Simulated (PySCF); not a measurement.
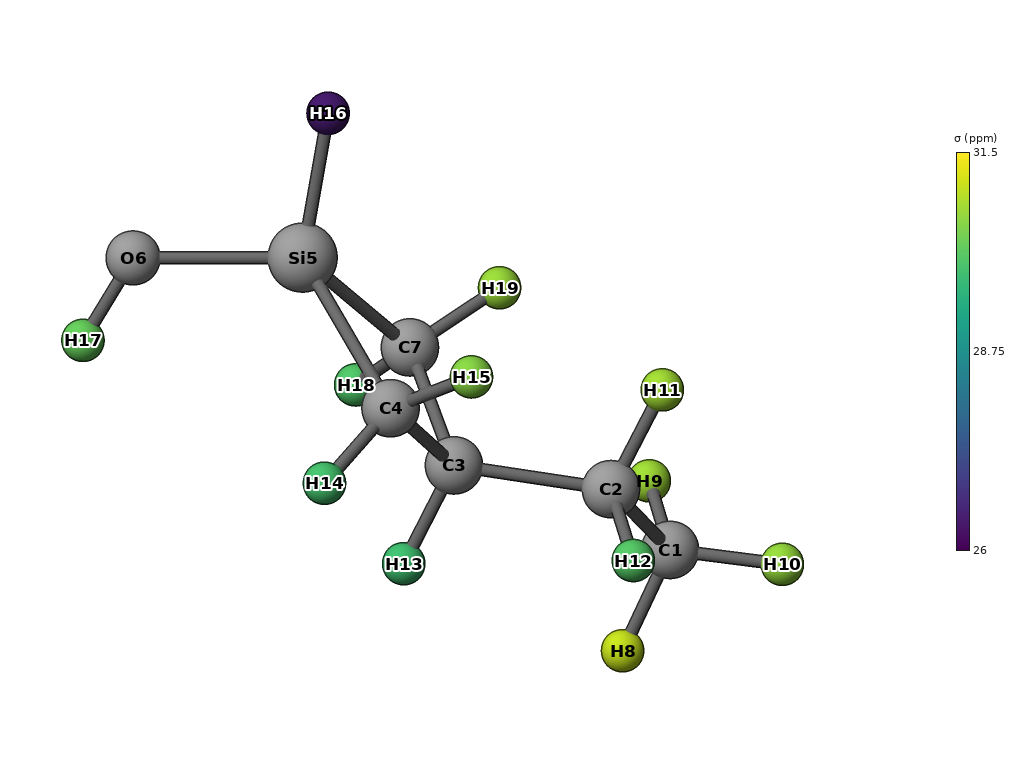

Atoms are coloured by their isotropic NMR shieldings (H only, the others grey). Computed geometry: GFN2-xTB optimisation. No frequency run is at hand to confirm it as a minimum. Level of theory: GIAO PBE0/pcSseg-1 NMR shielding, non-relativistic, gas phase (PySCF 2.14.0).

Q: Which H atom is the most shielded (lowest chemical shift)?

A: H8 (31.03 ppm).

Q: Which H atom is the least shielded (highest chemical shift)?

A: H16 (26.43 ppm).

Q: How wide is the range of H shifts?

A: 4.60 ppm.

List the isotropic NMR shieldings of the H atoms.

| atom | σ (ppm) |
| --- | --- |
| H8 | 31.03 |
| H9 | 30.73 |
| H10 | 30.63 |
| H11 | 30.73 |
| H12 | 30.04 |
| H13 | 29.84 |
| H14 | 29.90 |
| H15 | 30.51 |
| H16 | 26.43 |
| H17 | 30.22 |
| H18 | 30.01 |
| H19 | 30.67 |

The geometry is semi-empirical. Around Si such bond lengths and angles can be off by a tenth of an ångström or more and by several degrees, and values that hang on the shape move with them.

The PBE0/pcSseg-1 NMR shielding run behind this (19 atoms in its input) took 51 s of wall time on one thread of Arm Neoverse N1, with a peak memory of 0.84 GiB. The host was shared, so the time is rough.
